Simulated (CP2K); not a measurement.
# C3H4O (propargyl alcohol): PBE0/TZV2P-MOLOPT-PBE0-GTH (core potential)

What is the energy change on altering one bond length of C3H4O (propargyl alcohol) at PBE0/TZV2P-MOLOPT-PBE0-GTH (core potential)? 

The results are computed with CP2K 2026.2.

## Step 1: The structure to begin with

The species is C3H4O (8 atoms), meant as a singlet with charge 0. SMILES: `C#CCO`. The coordinates come from a PBE0-D4/def2-TZVP relaxation. This is one conformer, not always the lowest.

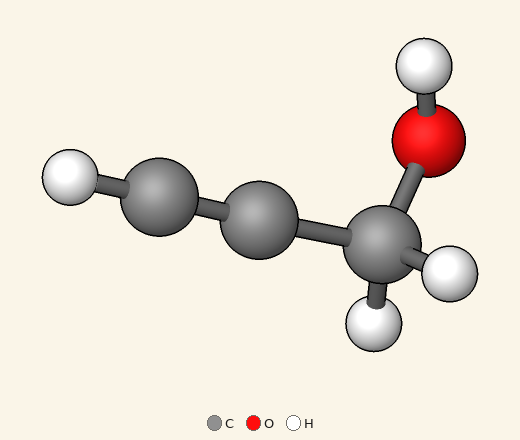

The structure, seen from a chosen angle (carbon grey, oxygen red, hydrogen white).

## Step 2: A single-point energy at PBE0/TZV2P-MOLOPT-PBE0-GTH (core potential)

molecule.xyz reads:

```xyz
8

C     -0.636000     1.383820    -1.088110
C     -0.111980     0.626580    -0.318250
C      0.516910    -0.328850     0.585990
O     -0.281560    -1.461500     0.847500
H     -1.103180     2.063540    -1.761060
H      1.495600    -0.613620     0.175390
H      0.700350     0.146860     1.552640
H     -0.580130    -1.816820     0.005890
```

mol.inp reads:

```
&GLOBAL
    PROJECT_NAME mol
    RUN_TYPE ENERGY
    PRINT_LEVEL MEDIUM
&END
&FORCE_EVAL
    METHOD QUICKSTEP
    &DFT
        BASIS_SET_FILE_NAME BASIS_MOLOPT_UZH
        BASIS_SET_FILE_NAME BASIS_ADMM_UZH
        POTENTIAL_FILE_NAME POTENTIAL_UZH
        ! Quickstep
        &QS
            METHOD GPW
            EPS_DEFAULT 1.0E-10
        &END
        ! plane-wave cutoff in Ry
        &MGRID
            CUTOFF 400
            REL_CUTOFF 50
            NGRIDS 4
        &END
        ! isolated system
        &POISSON
            PERIODIC NONE
            POISSON_SOLVER WAVELET
        &END
        ! SCF settings
        &SCF
            SCF_GUESS ATOMIC
            EPS_SCF 1.0E-06
            MAX_SCF 80
            ADDED_MOS 3
            &DIAGONALIZATION
                ALGORITHM STANDARD
            &END
            &MIXING
                METHOD DIRECT_P_MIXING
                ALPHA 0.4
            &END
        &END
        ! exchange and correlation
        &XC
            &XC_FUNCTIONAL
                &PBE
                    SCALE_X 0.75
                    SCALE_C 1.0
                &END
            &END
            ! exact exchange
            &HF
                FRACTION 0.25
                &SCREENING
                    EPS_SCHWARZ 1.0E-09
                &END
                &MEMORY
                    MAX_MEMORY 1050
                &END
            &END
        &END
        &AUXILIARY_DENSITY_MATRIX_METHOD
            ADMM_TYPE ADMMS
            EXCH_CORRECTION_FUNC PBEX
        &END
        ! extra output
        &PRINT
            &MOMENTS
                PERIODIC F
                REFERENCE COM
                MAX_MOMENT 1
            &END
            &MO ON
                ENERGIES T
                OCCUPATION_NUMBERS T
                NDIGITS 6
                &EACH
                    QS_SCF 0
                &END
                ADD_LAST NUMERIC
            &END
            &HIRSHFELD OFF
            &END
        &END
    &END
    ! structure
    &SUBSYS
        &CELL
            ABC 13.9 13.9 13.9
            PERIODIC NONE
        &END
        &TOPOLOGY
            COORD_FILE_NAME molecule.xyz
            COORD_FILE_FORMAT XYZ
            &CENTER_COORDINATES
            &END
        &END
        &KIND C
            BASIS_SET ORB TZV2P-MOLOPT-PBE0-GTH-q4
            BASIS_SET AUX_FIT admm-tzp-q4
            POTENTIAL GTH-PBE0-q4
        &END
        &KIND O
            BASIS_SET ORB TZV2P-MOLOPT-PBE0-GTH-q6
            BASIS_SET AUX_FIT admm-tzp-q6
            POTENTIAL GTH-PBE0-q6
        &END
        &KIND H
            BASIS_SET ORB TZV2P-MOLOPT-PBE0-GTH-q1
            BASIS_SET AUX_FIT admm-tzp-q1
            POTENTIAL GTH-PBE0-q1
        &END
    &END
&END
```

Command:

```bash
$ OMP_NUM_THREADS=1 cp2k.psmp -i mol.inp -o mol.out
```

The log of the run:

```text
CP2K| version string:                                       CP2K version 2026.2
[...]
 GLOBAL| Method name                                                        CP2K
[...]
 GLOBAL| Run type                                                         ENERGY
[...]
 DFT| Spin restricted Kohn-Sham (RKS) calculation                            RKS
 DFT| Multiplicity                                                             1
[...]
 DFT| Charge                                                                   0
[...]
 FUNCTIONAL| PBE:
 QS| Method:                                                                 GPW
[...]
 QS| Density cutoff [a.u.]:                                                200.0
[...]
 QS| Relative density cutoff [a.u.]:                                        25.0
[...]
                             - Atoms:                                          8
[...]
                             - Spherical basis functions:                    172
[...]
 Number of electrons:                                                         22
[...]
     1 P_Mix/Diag. 0.40E+00    8.2     2.23473518       -32.8940583601 -3.29E+01
[...]
    16 DIIS/Diag.  0.32E-06    6.8     0.00000047       -35.3679299979 -3.22E-12
  *** SCF run converged in    16 steps ***
[...]
  Overlap energy of the core charge distribution:               0.00001843566583
  Self energy of the core charge distribution:                -86.59861041364326
  Core Hamiltonian energy:                                     26.16815255399293
  Hartree energy:                                              35.13547296200363
  Exchange-correlation energy:                                 -7.76255576920050
  Hartree-Fock Exchange energy:                                -2.31040776674733
  Total energy:                                               -35.36792999792870
[...]
                     Mulliken Population Analysis
 #  Atom  Element  Kind  Atomic population                           Net charge
       1     C        1          4.106494                             -0.106494
       2     C        1          4.000523                             -0.000523
       3     C        1          4.019185                             -0.019185
       4     O        2          6.244041                             -0.244041
       5     H        3          0.907610                              0.092390
       6     H        3          0.933521                              0.066479
       7     H        3          0.918119                              0.081881
       8     H        3          0.870506                              0.129494
 # Total charge                             22.000000                 -0.000000
[...]
  Dipole moment [Debye]
    X=  0.4682400E+00 Y=  0.3082364E+00 Z= -0.1259133E+01  Total=      1.3782864
 ENERGY| Total FORCE_EVAL ( QS ) energy [hartree]            -35.367929997928698
[...]
```

It took 1.9 min on 1 thread of Arm Neoverse V2, shared host; peak memory 2.3 GiB.

## Step 3: The distorted shape, same level

job.inp reads:

```
&GLOBAL
  PROJECT_NAME job
  RUN_TYPE ENERGY
  PRINT_LEVEL MEDIUM
&END

&FORCE_EVAL
  METHOD QUICKSTEP
  &DFT
    BASIS_SET_FILE_NAME BASIS_MOLOPT_UZH
    BASIS_SET_FILE_NAME BASIS_ADMM_UZH
    POTENTIAL_FILE_NAME POTENTIAL_UZH
    &QS
      METHOD GPW
      EPS_DEFAULT 1.0E-10
    &END
    &MGRID
      CUTOFF 400
      REL_CUTOFF 50
      NGRIDS 4
    &END
    ! cluster boundary conditions
    &POISSON
      PERIODIC NONE
      POISSON_SOLVER WAVELET
    &END
    &SCF
      SCF_GUESS ATOMIC
      EPS_SCF 1.0E-06
      MAX_SCF 100
      ADDED_MOS 5
      &DIAGONALIZATION
        ALGORITHM STANDARD
      &END
      &MIXING
        METHOD DIRECT_P_MIXING
        ALPHA 0.4
      &END
    &END
    &XC
      &XC_FUNCTIONAL
        &PBE
          SCALE_X 0.75
          SCALE_C 1.0
        &END
      &END
      &HF
        FRACTION 0.25
        &SCREENING
          EPS_SCHWARZ 1.0E-09
        &END
        &MEMORY
          MAX_MEMORY 1050
        &END
      &END
    &END
    &AUXILIARY_DENSITY_MATRIX_METHOD
      ADMM_TYPE ADMMS
      EXCH_CORRECTION_FUNC PBEX
    &END
    ! extra output
    &PRINT
      &MOMENTS
        PERIODIC F
        REFERENCE COM
        MAX_MOMENT 1
      &END
      &MO ON
        ENERGIES T
        OCCUPATION_NUMBERS T
        NDIGITS 6
        &EACH
          QS_SCF 0
        &END
        ADD_LAST NUMERIC
      &END
      &HIRSHFELD OFF
      &END
    &END
  &END
  &SUBSYS
    ! vacuum box
    &CELL
      ABC 14.1 14.1 14.1
      PERIODIC NONE
    &END
    &COORD
      C     -0.495862     1.179927    -0.886248
      C      0.028158     0.422687    -0.116388
      C      0.657048    -0.532743     0.787852
      O     -0.141422    -1.665393     1.049362
      H     -1.103180     2.063540    -1.761060
      H      1.635738    -0.817513     0.377252
      H      0.840488    -0.057033     1.754502
      H     -0.439992    -2.020713     0.207752
    &END
    &TOPOLOGY
      &CENTER_COORDINATES
      &END
    &END
    &KIND C
      BASIS_SET ORB TZV2P-MOLOPT-PBE0-GTH-q4
      BASIS_SET AUX_FIT admm-tzp-q4
      POTENTIAL GTH-PBE0-q4
    &END
    &KIND O
      BASIS_SET ORB TZV2P-MOLOPT-PBE0-GTH-q6
      BASIS_SET AUX_FIT admm-tzp-q6
      POTENTIAL GTH-PBE0-q6
    &END
    &KIND H
      BASIS_SET ORB TZV2P-MOLOPT-PBE0-GTH-q1
      BASIS_SET AUX_FIT admm-tzp-q1
      POTENTIAL GTH-PBE0-q1
    &END
  &END
&END
```

Command:

```bash
$ OMP_NUM_THREADS=1 cp2k.psmp -i job.inp -o job.out
```

The log of the run (excerpt; [...] marks lines left out):

```text
CP2K| version string:                                       CP2K version 2026.2
[...]
 GLOBAL| Method name                                                        CP2K
[...]
 GLOBAL| Run type                                                         ENERGY
[...]
 DFT| Spin restricted Kohn-Sham (RKS) calculation                            RKS
 DFT| Multiplicity                                                             1
[...]
 DFT| Charge                                                                   0
[...]
 FUNCTIONAL| PBE:
 QS| Method:                                                                 GPW
[...]
 QS| Density cutoff [a.u.]:                                                200.0
[...]
 QS| Relative density cutoff [a.u.]:                                        25.0
[...]
                             - Atoms:                                          8
[...]
                             - Spherical basis functions:                    172
[...]
 Number of electrons:                                                         22
[...]
     1 P_Mix/Diag. 0.40E+00    8.7     2.49151749       -32.7492540566 -3.27E+01
[...]
    16 DIIS/Diag.  0.83E-06    7.1     0.00000056       -35.3232130115 -2.14E-11
  *** SCF run converged in    16 steps ***
[...]
  Overlap energy of the core charge distribution:               0.00001774097939
  Self energy of the core charge distribution:                -86.59861041364326
  Core Hamiltonian energy:                                     25.92419028474207
  Hartree energy:                                              35.33058114230305
  Exchange-correlation energy:                                 -7.69439662484513
  Hartree-Fock Exchange energy:                                -2.28499514104242
  Total energy:                                               -35.32321301150630
[...]
                     Mulliken Population Analysis
 #  Atom  Element  Kind  Atomic population                           Net charge
       1     C        1          4.179877                             -0.179877
       2     C        1          4.003001                             -0.003001
       3     C        1          4.022990                             -0.022990
[...]
  Dipole moment [Debye]
    X=  0.3158674E+00 Y=  0.5347602E+00 Z= -0.1478547E+01  Total=      1.6036967
 ENERGY| Total FORCE_EVAL ( QS ) energy [hartree]            -35.323213011506297
[...]
```

Wall time 1.9 min (1 thread of Arm Neoverse V2, shared host); peak memory 2.3 GiB.

## Step 4: Results

Level: PBE0/TZV2P-MOLOPT-PBE0-GTH (core potential).

| quantity | value |
| --- | --- |
| first shape: total energy | -35.36793 Eh |
| first shape: dipole moment | 1.38 D |
| first shape: HOMO energy | -7.91 eV |
| first shape: LUMO energy | 0.41 eV |
| first shape: HOMO–LUMO gap | 8.31 eV |
| distorted shape: total energy | -35.32321 Eh |
| distorted shape: dipole moment | 1.60 D |
| distorted shape: HOMO energy | -7.85 eV |
| distorted shape: LUMO energy | 0.48 eV |
| distorted shape: HOMO–LUMO gap | 8.34 eV |
| energy change with the C1–H5 bond stretched from 1.064 to 1.384 Å | 1.217 eV |

With the C1–H5 bond stretched from 1.064 to 1.384 Å the energy rises by 1.22 eV (28 kcal/mol).
